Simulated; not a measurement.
# BeMo: one candidate structure

Aim: relax BeMo from this start, caesium chloride type (Pm-3m, No. 221), and see where it ends.

Method: DFT PBE, scalar-relativistic, plane waves, PAW.

### Step 1. The system as given

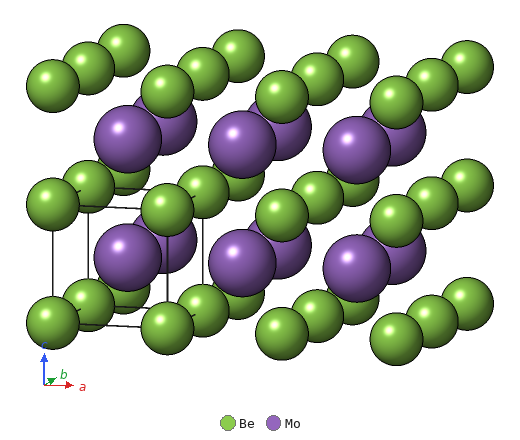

Start, viewed slightly off an axis; beryllium green, molybdenum purple. 3×2×2 cells are drawn. Atoms on the faces are drawn again on the opposite ones.

As a file:

```cif
data_structure
_symmetry_space_group_name_H-M 'P 1'
_symmetry_Int_Tables_number 1
_cell_length_a 2.8401
_cell_length_b 2.8401
_cell_length_c 2.8401
_cell_angle_alpha 90.000
_cell_angle_beta 90.000
_cell_angle_gamma 90.000
_cell_volume 22.91
loop_
_atom_site_label
_atom_site_type_symbol
_atom_site_fract_x
_atom_site_fract_y
_atom_site_fract_z
_atom_site_occupancy
Be1 Be 0.00000 0.00000 0.00000 1
Mo1 Mo 0.50000 0.50000 0.50000 1
```

### Step 2. A first look at the start

The input, input.yaml:

```yaml
crystal:
  lattice:
    - [2.8400764817, 0.0, 0.0]
    - [0.0, 2.8400764817, 0.0]
    - [0.0, 0.0, 2.8400764817]
  atoms:
    - { symbol: Be, position: [0.0, 0.0, 0.0] }
    - { symbol: Mo, position: [0.5, 0.5, 0.5] }
basis:
  ecutwfc: 420
kpoints:
  mp_grid: { grid: [6, 6, 6] }
hamiltonian:
  xc: pbe
scf:
  occupations: { method: gaussian, width: 0.1 }
  lower_state_search: "off"
output:
  forces: true
  stress: true
  eigenvalues: true
```

On the command line:

```console
> dft run input.yaml --threads 1 --pin off --max-ram 2560MiB --backend cpu --events-out ev --progress --plain --runs-dir out
```

Output:

```text
[... 31 lines left out ...]
SCF 1 converged in 6 iterations: F = -5048.362256 eV  dr2 = 1.86e-8
SCF converged after 6 iterations
Free energy (F): -5048.362256 eV
Harris-Foulkes:  -5048.362256 eV  (|F-HF|=1.20e-8)
Internal energy: -5048.353361 eV  (E = F + TS)
E sigma→0 (E₀):  -5048.357809 eV
Entropy (-TS):   -0.008894 eV (-4.447 meV/atom)
Fermi energy:    16.843003 eV
--- Per-component energies (eV) ---
  E_band       = -85.064789
  E_kinetic    = 464.181128
  E_local      = -985.527217  (includes V_loc(G=0)·N_el)
  E_nonlocal   = 148.309769
  E_hartree    = 342.208048
  E_xc         = -203.880333
  E_vxc        = -250.628181  (∫ρ·V_xc dr)
  E_paw        = -3261.242784  (= ΣΔE_a)
  E_vpaw       = -145.818842  (= ΣTr[D̂ρ^β])
  E_aug_tail   = 0.000026  (compensation charges beyond the density's cutoff)
  E_ewald      = -1552.401998
  E_smearing   = -0.008894  (= −TS)
  E_closure    = 0.000000  (closes the sum)
  Σ components = -5048.362256   (vs F -5048.362256, Δ=0.00e0)
--- Forces (eV/Å), atoms counted from 1 ---
  atom   1  Be    -0.00000000    -0.00000000    -0.00000000
  atom   2  Mo     0.00000000    -0.00000000    -0.00000000
  max |Σ_I F_I| component: 4.63e-29 eV/Å
--- Stress (GPa, compression-positive) ---
       10.030637       0.000000       0.000000
        0.000000      10.030637       0.000000
        0.000000       0.000000      10.030637
  P = ⅓ Tr σ = 10.0306 GPa (100.306 kbar)
--- Band table (eV; the first three rows and the last of 20) ---
  k-point 0: bands = ["-43.9224", "-17.6758", "-17.6758", "-17.6758", "8.3352", "13.3616", "13.3616", "19.2108", "19.2108", "19.2108", "22.7398", "22.7398"]
  k-point 1: bands = ["-43.9038", "-17.8612", "-17.6586", "-17.6586", "8.9012", "13.5604", "13.7024", "17.9845", "17.9845", "19.2868", "21.8373", "24.3306"]
  k-point 2: bands = ["-43.8663", "-18.2194", "-17.6242", "-17.6242", "10.2186", "13.9312", "14.0008", "16.5262", "16.5262", "19.4435", "21.2667", "26.9892"]
  k-point 19: bands = ["-43.7032", "-18.1956", "-18.1956", "-18.1956", "11.8116", "11.8116", "11.8116", "21.0493", "21.2622", "21.2622", "24.6249", "24.6249"]
```

Run time: 0.88 s. Hardware: 1 thread of Arm Neoverse N1, shared host; peak memory 0.25 GiB.

From the probe: pressure 10.0 GPa, largest force 0.00 eV/Å, gap on this mesh none (metal). Stress or forces are large, so a loose relaxation on a coarse mesh comes first.

### Step 3. Coarse relaxation

Changes to input.yaml since step 2:

```diff
@@ -21 +21,6 @@
   eigenvalues: true
+relax:
+  adjacent_minimum: "off"
+  f_tol: 0.04
+  max_steps: 70
+  cell: { stress_tol: 0.4 }
```

On the command line:

```console
> dft run input.yaml --threads 1 --pin off --max-ram 2560MiB --backend cpu --events-out ev --progress --plain --runs-dir out
```

Output:

```text
Warning: RAYON_NUM_THREADS=1 ignored (pool sized by the plan → 1); use --threads N
Engine: dft, aarch64-unknown-linux-gnu
Pseudopotentials: kind: paw
Pseudopotential: Be, paw, valence charge 2, recommended cutoff 420 eV (normal), Be.paw
Pseudopotential: Mo, paw, valence charge 14, recommended cutoff 420 eV (normal), Mo.paw
Functional definition: PBE
  parameter kappa = 0.804
  parameter beta = 0.06672455060314922
  exchange = pbe_x(kappa = kappa, mu = beta*pi^2/3)
  correlation = pbe_c(beta = beta)
Crystal: 2 atoms, lattice volume = 22.908 Å³
Basis set: ecut = 420 eV, 461 PW (Γ), exchange–correlation on 40×40×40 points (8 copies of the dense FFT grid, shifted against one another)
Bands: 12, of which v1, the nominal top of the filled ones, is band 8 counted from 1 (7 counted from 0)
Symmetry: 48 space group operations
Space group: Pm-3m (ITA 221), of the structure as read, at distance tolerance 2.8e-5 Å
k-points: 20 of 216
Non-local potential: Be, projectors of the file, l = 0: 2, l = 1: 2, l = 2: 1
Non-local potential: Mo, projectors of the file, l = 0: 3, l = 1: 2, l = 2: 2, l = 3: 1
PAW form: soft (Blöchl's): semilocal exchange-correlation on the pseudo side does not see the compensation charge
PAW one-centre angular grid: Be, 110 points (default); XC on 64 Gauss nodes
PAW one-centre angular grid: Mo, 590 points (default); XC on 64 Gauss nodes
Initial density: superposition of atomic densities (neutral atoms: chi_scale 0, normalization atom), corrected by the library's trained network
Initial wavefunctions: pseudopotential atomic-orbital guess
Functional: x = pbe(κ = 0.804, μ = 0.2195149727645171), c = pbe(β = 0.06672455060314922)
SCF iter   1: F=—  HF=-5048.362648 eV  |F-HF|=—  |Δ(HF+E_count)|=         —  Δρ=1.72e-3  dr2=5.33e-4  ethr=1.77e-3  ⟨swp⟩=5.2  Hψ=1425  notcnv=0
preconditioner: auto → none  [metal: Δε(μ)=0.043 eV  Ē_g=7.176 eV  σ=0.100 eV  W_gap=0.23  n_scr=6 (ndim 8)  ℏωp=21.9 eV  f_vac=0.000  D(μ)=1.77/eV (n_scr^D=18)  sad-step TF]
SCF iter   2: F=—  HF=-5048.362250 eV  |F-HF|=—  |Δ(HF+E_count)|=   3.98e-4  Δρ=8.65e-4  dr2=1.02e-4  ethr=3.33e-6  ⟨swp⟩=2.1  Hψ=530  notcnv=0
SCF iter   3: F=—  HF=-5048.362261 eV  |F-HF|=—  |Δ(HF+E_count)|=   1.12e-5  Δρ=3.24e-4  dr2=3.22e-5  ethr=6.40e-7  ⟨swp⟩=1.9  Hψ=293  notcnv=0
SCF iter   4: F=—  HF=-5048.362256 eV  |F-HF|=—  |Δ(HF+E_count)|=   5.22e-6  Δρ=6.45e-5  dr2=6.16e-7  ethr=2.01e-7  ⟨swp⟩=2.1  Hψ=301  notcnv=0
SCF iter   5: F=—  HF=-5048.362256 eV  |F-HF|=—  |Δ(HF+E_count)|=   1.81e-7  Δρ=3.57e-5  dr2=1.70e-7  ethr=3.85e-9  ⟨swp⟩=2.2  Hψ=384  notcnv=0
SCF iter   6: F=-5048.362256 eV  HF=-5048.362256 eV  |F-HF|=1.20e-8  |Δ(HF+E_count)|=   6.85e-8  Δρ=1.10e-5  dr2=1.86e-8  ethr=6.25e-10  ⟨swp⟩=4.5  Hψ=806  notcnv=0
SCF 1 converged in 6 iterations: F = -5048.362256 eV  dr2 = 1.86e-8
relax step   1: F+E_penalty+E_count = -5048.36225561 eV  Δ(F+E_penalty+E_count) = +0.000e0 eV  max|allowed force component| = 8.957e-30 eV/Å  Δτ_max = 0.0000 Å  P = +10.031 GPa  Ω = 22.908 Å³  (6 SCF iters, dr2 threshold 1.00e-7 eV, accepted)
Crystal: 2 atoms, lattice volume = 24.605 Å³
Initial density: handed on by an earlier stage of this run
Initial wavefunctions: those handed on with the density
iter 1 solved again at ethr=1.82e-4 eV; its pass at ethr=3.10e-3 eV (dr2=2.91e-2 eV) is discarded
SCF iter   1: F=—  HF=-5048.394172 eV  |F-HF|=—  |Δ(HF+E_count)|=         —  Δρ=8.34e-3  dr2=2.92e-2  ethr=1.82e-4  ⟨swp⟩=1.0  Hψ=1760  notcnv=0
preconditioner: auto → none  [metal: Δε(μ)=0.052 eV  Ē_g=6.696 eV  σ=0.100 eV  W_gap=0.28  n_scr=6 (ndim 8)  ℏωp=21.2 eV  f_vac=0.000  D(μ)=1.93/eV (n_scr^D=26)]
SCF iter   2: F=—  HF=-5048.387318 eV  |F-HF|=—  |Δ(HF+E_count)|=   6.85e-3  Δρ=4.81e-3  dr2=5.78e-3  ethr=1.82e-4  ⟨swp⟩=2.0  Hψ=397  notcnv=0
SCF iter   3: F=—  HF=-5048.385665 eV  |F-HF|=—  |Δ(HF+E_count)|=   1.65e-3  Δρ=1.47e-3  dr2=3.01e-4  ethr=3.61e-5  ⟨swp⟩=2.7  Hψ=383  notcnv=0
SCF iter   4: F=—  HF=-5048.385626 eV  |F-HF|=—  |Δ(HF+E_count)|=   3.92e-5  Δρ=2.45e-4  dr2=4.32e-6  ethr=1.88e-6  ⟨swp⟩=2.6  Hψ=376  notcnv=0
SCF iter   5: F=—  HF=-5048.385706 eV  |F-HF|=—  |Δ(HF+E_count)|=   7.99e-5  Δρ=6.11e-6  dr2=2.82e-9  ethr=1.25e-9  ⟨swp⟩=3.5  Hψ=1047  notcnv=0
SCF iter   6: F=-5048.385706 eV  HF=-5048.385706 eV  |F-HF|=1.46e-11  |Δ(HF+E_count)|=  9.49e-10  Δρ=1.63e-6  dr2=2.08e-10  ethr=1.76e-11  ⟨swp⟩=2.0  Hψ=630  notcnv=0
SCF 2 converged in 6 iterations: F = -5048.385706 eV  dr2 = 2.08e-10
relax step   2: F+E_penalty+E_count = -5048.38570610 eV  Δ(F+E_penalty+E_count) = -2.345e-2 eV  max|allowed force component| = 8.423e-30 eV/Å  Δτ_max = 0.0000 Å  P = -4.650 GPa  Ω = 24.605 Å³  energy of the carried Pulay correction = -4.126e-4 eV  (6 SCF iters, dr2 threshold 2.00e-7 eV, accepted)
Crystal: 2 atoms, lattice volume = 24.041 Å³
iter 1 solved again at ethr=1.85e-5 eV; its pass at ethr=3.10e-3 eV (dr2=2.97e-3 eV) is discarded
SCF iter   1: F=—  HF=-5048.395580 eV  |F-HF|=—  |Δ(HF+E_count)|=         —  Δρ=2.68e-3  dr2=2.90e-3  ethr=1.85e-5  ⟨swp⟩=1.2  Hψ=1581  notcnv=0
preconditioner: auto → none  [metal: Δε(μ)=0.098 eV  Ē_g=6.846 eV  σ=0.100 eV  W_gap=0.42  n_scr=6 (ndim 8)  ℏωp=21.4 eV  f_vac=0.000  D(μ)=1.95/eV (n_scr^D=26)]
SCF iter   2: F=—  HF=-5048.394875 eV  |F-HF|=—  |Δ(HF+E_count)|=   7.05e-4  Δρ=1.48e-3  dr2=5.22e-4  ethr=1.81e-5  ⟨swp⟩=2.0  Hψ=318  notcnv=0
SCF iter   3: F=—  HF=-5048.394724 eV  |F-HF|=—  |Δ(HF+E_count)|=   1.51e-4  Δρ=4.56e-4  dr2=2.71e-5  ethr=3.26e-6  ⟨swp⟩=2.9  Hψ=384  notcnv=0
SCF iter   4: F=—  HF=-5048.394775 eV  |F-HF|=—  |Δ(HF+E_count)|=   5.03e-5  Δρ=7.63e-5  dr2=4.08e-7  ethr=1.69e-7  ⟨swp⟩=2.8  Hψ=398  notcnv=0
SCF iter   5: F=-5048.394775 eV  HF=-5048.394775 eV  |F-HF|=4.73e-11  |Δ(HF+E_count)|=   2.53e-7  Δρ=1.90e-6  dr2=5.26e-10  ethr=1.25e-9  ⟨swp⟩=4.8  Hψ=1047  notcnv=0
SCF 3 converged in 5 iterations: F = -5048.394775 eV  dr2 = 5.26e-10
relax step   3: F+E_penalty+E_count = -5048.39477481 eV  Δ(F+E_penalty+E_count) = -9.069e-3 eV  max|allowed force component| = 2.952e-29 eV/Å  Δτ_max = 0.0000 Å  P = -0.341 GPa  Ω = 24.041 Å³  energy of the carried Pulay correction = -2.787e-4 eV  (5 SCF iters, dr2 threshold 2.00e-7 eV, accepted)
Initial wavefunctions: pseudopotential atomic-orbital guess (no wavefunctions were taken with the density)
iter 1 solved again at ethr=4.10e-8 eV; its pass at ethr=3.10e-3 eV (dr2=6.57e-6 eV) is discarded
SCF iter   1: F=—  HF=-5048.394993 eV  |F-HF|=—  |Δ(HF+E_count)|=         —  Δρ=1.36e-4  dr2=2.69e-7  ethr=4.10e-8  ⟨swp⟩=3.1  Hψ=2098  notcnv=0
preconditioner: auto → none  [metal: Δε(μ)=0.031 eV  Ē_g=6.856 eV  σ=0.100 eV  W_gap=0.17  n_scr=6 (ndim 8)  ℏωp=21.4 eV  f_vac=0.000  D(μ)=1.93/eV (n_scr^D=26)]
SCF iter   2: F=—  HF=-5048.395053 eV  |F-HF|=—  |Δ(HF+E_count)|=   5.95e-5  Δρ=6.71e-5  dr2=5.80e-8  ethr=1.68e-9  ⟨swp⟩=2.1  Hψ=395  notcnv=0
SCF iter   3: F=—  HF=-5048.395054 eV  |F-HF|=—  |Δ(HF+E_count)|=   1.17e-6  Δρ=5.17e-6  dr2=3.09e-9  ethr=3.63e-10  ⟨swp⟩=2.5  Hψ=396  notcnv=0
SCF iter   4: F=-5048.395054 eV  HF=-5048.395054 eV  |F-HF|=5.64e-11  |Δ(HF+E_count)|=   4.26e-9  Δρ=1.99e-6  dr2=6.10e-10  ethr=8.00e-12  ⟨swp⟩=4.1  Hψ=790  notcnv=0
SCF 4 converged in 4 iterations: F = -5048.395054 eV  dr2 = 6.10e-10
relax step   4: F+E_penalty+E_count = -5048.39505415 eV  Δ(F+E_penalty+E_count) = -2.793e-4 eV  max|allowed force component| = 1.275e-29 eV/Å  Δτ_max = 0.0000 Å  P = -0.336 GPa  Ω = 24.041 Å³  stress off target by 3.36e-1 GPa  SCF on the basis re-selected at this cell (its energy is not comparable with the rows above)  (4 SCF iters)
basis re-selected at this cell: Δ(F+E_penalty+E_count) = -2.793e-4 eV, ΔP = +0.004 GPa vs the last step (what re-selecting the basis moved, of the pressure what is left beyond the Pulay correction that the steps carried, after the strain that the cell walked since its last selection, with what the two solves' SCF thresholds leave and, on support functions, any second-order correction that the steps lacked; it is no measure of the basis error at this ecutwfc). This SCF's stress stands 3.36e-1 GPa from its target on what of the cell is left free (relax.cell.stress_tol is 4.00e-1 GPa) and its largest allowed force component is 1.28e-29 eV/Å (relax.f_tol is 4.00e-2 eV/Å): within both
SCF converged after 4 iterations
Free energy (F): -5048.395054 eV
Harris-Foulkes:  -5048.395054 eV  (|F-HF|=5.64e-11)
Internal energy: -5048.385406 eV  (E = F + TS)
E sigma→0 (E₀):  -5048.390230 eV
Entropy (-TS):   -0.009648 eV (-4.824 meV/atom)
Fermi energy:    15.930507 eV
--- Per-component energies (eV) ---
  E_band       = -99.078439
  E_kinetic    = 461.531090
  E_local      = -1018.932967  (includes V_loc(G=0)·N_el)
  E_nonlocal   = 147.959842
  E_hartree    = 352.629936
  E_xc         = -202.941031
  E_vxc        = -249.373376  (∫ρ·V_xc dr)
  E_paw        = -3261.009433  (= ΣΔE_a)
  E_vpaw       = -145.522117  (= ΣTr[D̂ρ^β])
  E_aug_tail   = 0.000038  (compensation charges beyond the density's cutoff)
  E_ewald      = -1527.622880
  E_smearing   = -0.009648  (= −TS)
  E_closure    = 0.000000  (closes the sum)
  Σ components = -5048.395054   (vs F -5048.395054, Δ=0.00e0)
--- Forces (eV/Å), atoms counted from 1 ---
  atom   1  Be    -0.00000000    -0.00000000     0.00000000
  atom   2  Mo     0.00000000     0.00000000    -0.00000000
  max |Σ_I F_I| component: 2.50e-29 eV/Å
--- Stress (GPa, compression-positive) ---
       -0.336428      -0.000000      -0.000000
       -0.000000      -0.336428       0.000000
       -0.000000       0.000000      -0.336428
  P = ⅓ Tr σ = -0.3364 GPa (-3.364 kbar)
--- Band table (eV; the first three rows and the last of 20) ---
  k-point 0: bands = ["-44.8765", "-18.6649", "-18.6649", "-18.6649", "7.6047", "12.6592", "12.6592", "18.1272", "18.1272", "18.1272", "21.6605", "21.6605"]
  k-point 1: bands = ["-44.8613", "-18.8224", "-18.6504", "-18.6504", "8.1501", "12.8463", "12.9565", "16.9997", "16.9997", "18.1972", "20.7484", "23.1524"]
  k-point 2: bands = ["-44.8306", "-19.1280", "-18.6214", "-18.6214", "9.4536", "13.0746", "13.2589", "15.6359", "15.6359", "18.3414", "20.1199", "25.6982"]
  k-point 19: bands = ["-44.6971", "-19.1120", "-19.1120", "-19.1120", "11.1845", "11.1845", "11.1845", "19.9297", "20.0351", "20.0351", "23.3116", "23.3116"]
--- Relaxed structure (3 steps of the walk, 3 accepted, 1 SCFs on fresh bases) ---
  F+E_penalty+E_count = -5048.39505415 eV   max|allowed force component| = 1.275e-29 eV/Å   (the final SCF, on the basis selected at the relaxed cell)
  cell:  # Å, volume = 24.0411 Å³
    - [2.886144520289578, 1.6049416203226964e-34, -1.3481509610710651e-33]
    - [1.6049416203226964e-34, 2.886144520289578, 1.2839532962581572e-34]
    - [-1.3481509610710651e-33, 1.2839532962581572e-34, 2.886144520289578]
  atoms:
    - { symbol: Be, position: [-1.695315211401034e-35, -1.4127626761700243e-36, 1.4127626761674543e-36] }
    - { symbol: Mo, position: [0.49999999999999994, 0.49999999999999994, 0.49999999999999994] }
```

Run time: 4.1 s. Hardware: 1 thread of Arm Neoverse N1, shared host; peak memory 0.27 GiB.

The steps of the relaxation:

```csv
step,energy from step 1 (eV/cell),largest force component (eV/Å),pressure (GPa),volume (Å³)
1,0.0000,0.0000,10.03,22.91
2,-0.0234,0.0000,-4.65,24.61
3,-0.0325,0.0000,-0.34,24.04
4,-0.0328,0.0000,-0.34,24.04
```

Step 1 is the start. Step 4 repeats the geometry before it on a plane-wave basis chosen anew for that cell, so its energy need not be comparable with the rows above.

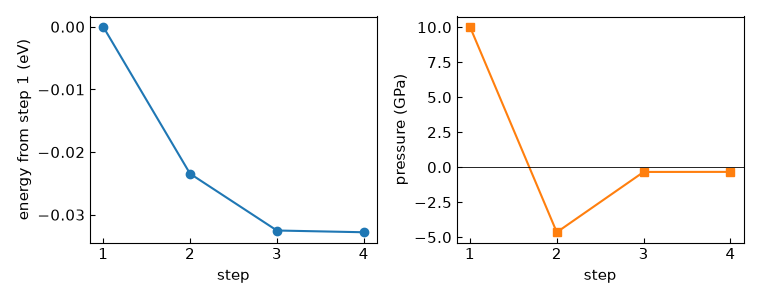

Energy and pressure along the relaxation.

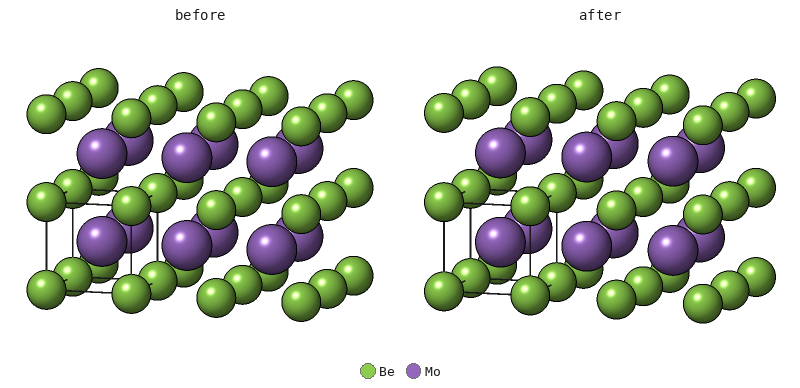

The structure before (left) and after (right) the relaxation, drawn at the same scale. The change is too small to see at this scale.

|  | before | after | change |
| --- | --- | --- | --- |
| a (Å) | 2.840 | 2.886 | +1.6 % |
| b (Å) | 2.840 | 2.886 | +1.6 % |
| c (Å) | 2.840 | 2.886 | +1.6 % |
| volume (Å³/atom) | 11.45 | 12.02 | +4.9 % |
| shortest distance (Å) | 2.460 | 2.499 | +1.6 % |
| space group (0.01 Å) | Pm-3m | Pm-3m | same |

Forces and stress were held to the start's 48 operations: a distortion of lower symmetry was not tested.

(Continued in part 2 of 2.)
